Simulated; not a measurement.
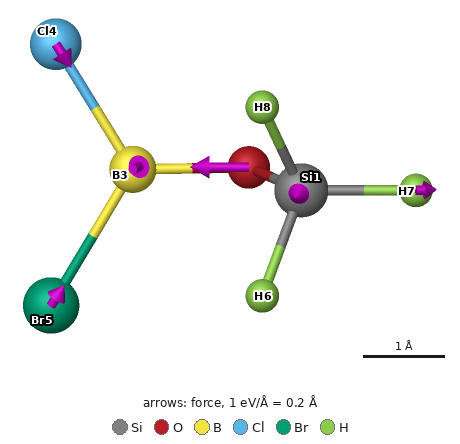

Starting geometry of BSiH3OBrCl (coarse preliminary run) with the computed forces as purple arrows. Style: ball-and-stick. Shown at a tilt.

The start comes from a force field.

The calculation used RKS PBE-D4/def2-SVP.

The input:
```yaml
crystal:
  periodic: [false, false, false]
  atoms:
    - {symbol: Si, position_ang: [-0.769600, -0.840700, -0.341200]}
    - {symbol: O, position_ang: [0.754800, -0.713800, 0.331300]}
    - {symbol: B, position_ang: [1.016600, 0.716000, 0.474600]}
    - {symbol: Cl, position_ang: [0.787100, 1.563200, 2.094200]}
    - {symbol: Br, position_ang: [2.063000, 1.683500, -0.955000]}
    - {symbol: H, position_ang: [-0.840300, -0.109000, -1.664500]}
    - {symbol: H, position_ang: [-1.159200, -2.204600, -0.536700]}
    - {symbol: H, position_ang: [-1.760300, -0.151600, 0.541500]}
basis:
  gaussian: {orbitals: def2-SVP}
hamiltonian: {xc: pbe, dispersion: d4}
relax: {f_tol: 0.03, max_steps: 200}
```

Launched with:
```bash
dft run in.yaml --threads 4 --pin off --events-out ev --progress --plain --max-ram 10444MiB
```

Is this structure relaxed? If not, where do the atoms go?

Answer. It isn't relaxed: the largest force vector, on O2, is 3.69 eV/Å. The final displacements have little in common with the starting forces (cosine between the two patterns 0.22). After 24 accepted moves (25 points after the start) the energy has fallen by 20.6 kcal/mol. The largest force component goes from 3.5 to 0.027 eV/Å. The line search rejected the trial step at point 20 of the run, counted from 0. The forces were under the threshold at step 14 (counted from 0), but the run went on from there. The atom that moves furthest after the best rigid fit is O2 (1.34 Å). Largest moves by element: O 1.34 Å, H 1.12 Å, Br 0.89 Å, Cl 0.88 Å, Si 0.25 Å, B 0.24 Å. Near-neighbour distances that change, for instance: Si1–Br5 3.843 → 3.486 Å, O2–B3 1.461 → 1.343 Å, B3–Cl4 1.842 → 1.763 Å, B3–Br5 2.019 → 1.948 Å. Among the angles between lasting bonds that change: Si1–O2–B3 106.1° → 131.0°, H6–Si1–H8 105.2° → 110.9°, O2–Si1–H8 109.4° → 104.9°. Among other motions, groups turn about Si1–O2 by about 120°, O2–B3 by about 90°.

Time and hardware: a run of the calculation behind this (8 atoms in its input) needed 40 s of wall time on 4 threads of Arm Neoverse V1. The host was shared, and the program was a development build.
